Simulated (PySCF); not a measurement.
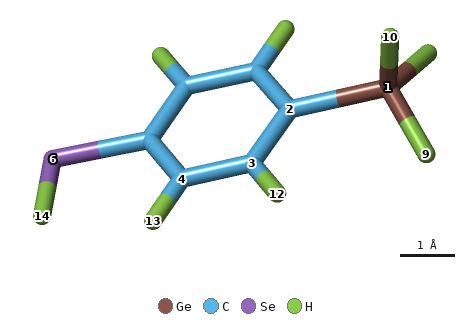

*The structure as given in the input (stick view, seen at a tilt; atoms are numbered from 1 in the order of the input). Sticks mark near contacts.*

## NMR shielding calculation, with input and output: C6H8GeSe

- system: C6H8GeSe
- method: GIAO mPW1PW91/pcSseg-1 NMR shielding, non-relativistic, IEF-PCM dichloromethane (PySCF 2.14.0)

The geometry comes from this level: GFN2-xTB. Figures and captions count atoms from 1; the log counts them from 0 in places.

The input:
```
{"job": {"xc": "mPW1PW91", "basis": "pcSseg-1", "solvent": "dichloromethane", "kind": "nmr", "pop": false}, "charge": 0, "multiplicity": 1}
Ge    -2.807433     0.400176     0.106876
C     -0.884480     0.073494     0.048431
C     -0.033149     0.977851    -0.576113
C      1.331399     0.770453    -0.611563
C      1.865502    -0.362268    -0.013321
Se     3.749863    -0.707593    -0.032723
C      1.031158    -1.277982     0.613955
C     -0.331199    -1.055809     0.640825
H     -3.261356     1.080215    -1.143335
H     -3.179595     1.286745     1.252272
H     -3.554027    -0.882922     0.266435
H     -0.449105     1.859975    -1.045827
H      1.980003     1.484121    -1.102533
H      4.081011     0.496785    -0.762973
H      1.453419    -2.160637     1.076904
H     -0.980105    -1.772125     1.127907
```

The first line tells a small driver script what to run in PySCF; the rest is the geometry in Å.

Machine: 1 CPU thread, shared host.

Run as:
```bash
OMP_NUM_THREADS=1 python <driver script> task.json out
```

Output:
```
coarse grid: 65608 points
cycle   1  E = -4711.7206898082  dE = -3.954e-01  |g| = 1.085e+00  |ddm| = 4.321e+00
cycle   2  E = -4711.7019060628  dE =  1.878e-02  |g| = 9.573e-01  |ddm| = 1.088e+00
cycle   3  E = -4711.7895236843  dE = -8.762e-02  |g| = 1.659e-01  |ddm| = 7.164e-01
cycle   4  E = -4711.7933896442  dE = -3.866e-03  |g| = 6.164e-02  |ddm| = 1.889e-01
cycle   5  E = -4711.7943624968  dE = -9.729e-04  |g| = 1.469e-02  |ddm| = 6.895e-02
cycle   6  E = -4711.7944154930  dE = -5.300e-05  |g| = 2.648e-03  |ddm| = 1.551e-02
cycle   7  E = -4711.7944170506  dE = -1.558e-06  |g| = 1.192e-03  |ddm| = 3.687e-03
final grid: 136336 points
cycle   8  E = -4711.7944053016  dE =  2.432e-07  |g| = 1.595e-03  |ddm| = 2.819e-03
cycle   9  E = -4711.7944046795  dE =  6.222e-07  |g| = 2.256e-03  |ddm| = 3.410e-03
cycle  10  E = -4711.7944058645  dE = -1.185e-06  |g| = 1.428e-04  |ddm| = 2.027e-03
cycle  11  E = -4711.7944058685  dE = -4.071e-09  |g| = 2.618e-05  |ddm| = 1.303e-04
cycle  12  E = -4711.7944058687  dE = -1.637e-10  |g| = 7.796e-06  |ddm| = 3.110e-05
```

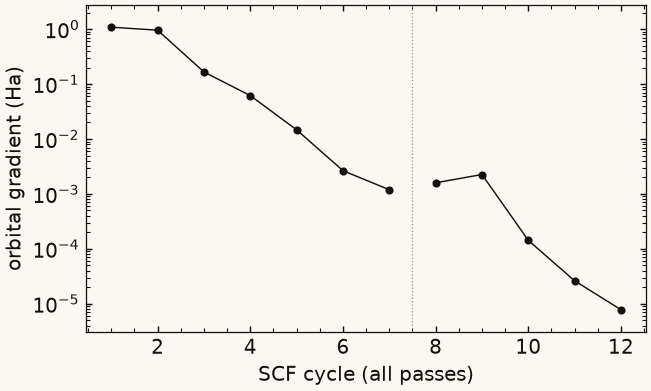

*Convergence of the self-consistent field: orbital gradient against the SCF cycle. The dotted line marks the change from a coarse to the final integration grid.*

The first 7 cycles use a coarse grid, the final grid takes over at cycle 8, and the field converges after 12 cycles in all.

```
converged SCF energy = -4711.7944058687

GIAO shielding tensors (ppm)
atom      isotropic    diamagn.    paramagn.     s11        s22        s33       span
  0 Ge    1552.373    2753.383   -1201.010   1435.955   1542.989   1678.174    242.220
  1 C       53.141     262.604    -209.463    -41.679     16.505    184.598    226.277
  2 C       44.075     251.911    -207.837    -69.673     36.453    165.443    235.116
  3 C       50.785     251.250    -200.465    -54.726     54.565    152.517    207.243
  4 C       39.220     261.666    -222.446    -50.563     21.609    146.614    197.177
  5 Se    1654.533    2995.533   -1341.000   1194.906   1393.624   2375.070   1180.164
  6 C       53.588     250.844    -197.256    -55.020     47.774    168.010    223.030
  7 C       44.448     251.080    -206.633    -69.396     36.532    166.207    235.603
  8 H       27.704      28.363      -0.658     20.570     23.360     39.184     18.614
  9 H       27.622      28.160      -0.538     21.381     22.437     39.048     17.667
 10 H       27.761      28.371      -0.610     20.575     23.431     39.277     18.702
 11 H       23.961      32.517      -8.556     19.117     23.181     29.584     10.468
 12 H       24.008      32.744      -8.736     18.858     23.074     30.091     11.233
 13 H       27.636      28.634      -0.998     18.216     25.160     39.531     21.316
 14 H       24.081      31.251      -7.170     19.128     23.056     30.060     10.931
 15 H       23.889      32.167      -8.277     19.055     23.279     29.335     10.280
```

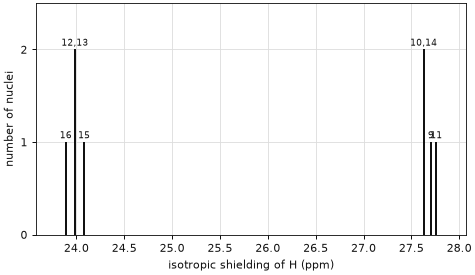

*Isotropic shieldings of the hydrogen nuclei in this fixed geometry, labelled by atom number; shielding grows to the right, so chemical shift grows to the left.*

The least shielded is H16 (23.9 ppm), the most shielded H11 (27.8 ppm).

Key numbers:

```json
{"quantity": "outcome", "value": "converged"}
{"quantity": "total energy", "value": "−4711.794406 hartree"}
{"quantity": "HOMO", "value": "−6.37 eV"}
{"quantity": "LUMO", "value": "−0.62 eV"}
{"quantity": "dipole moment", "value": "0.96 D"}
{"quantity": "isotropic shielding, Ge", "value": "1552.4 ppm"}
{"quantity": "isotropic shielding, C", "value": "39.2 to 53.6 ppm"}
{"quantity": "isotropic shielding, Se", "value": "1654.5 ppm"}
{"quantity": "isotropic shielding, H", "value": "23.9 to 27.8 ppm"}
{"quantity": "wall time", "value": "3 min (CPU time 1.9 min; the host was busy)"}
{"quantity": "peak memory", "value": "1.3 GiB"}
```

Spin–orbit coupling is left out, which matters for the heavy atoms.

Hardware: one thread of Intel Xeon at 2.5 GHz. The machine was shared with other jobs.
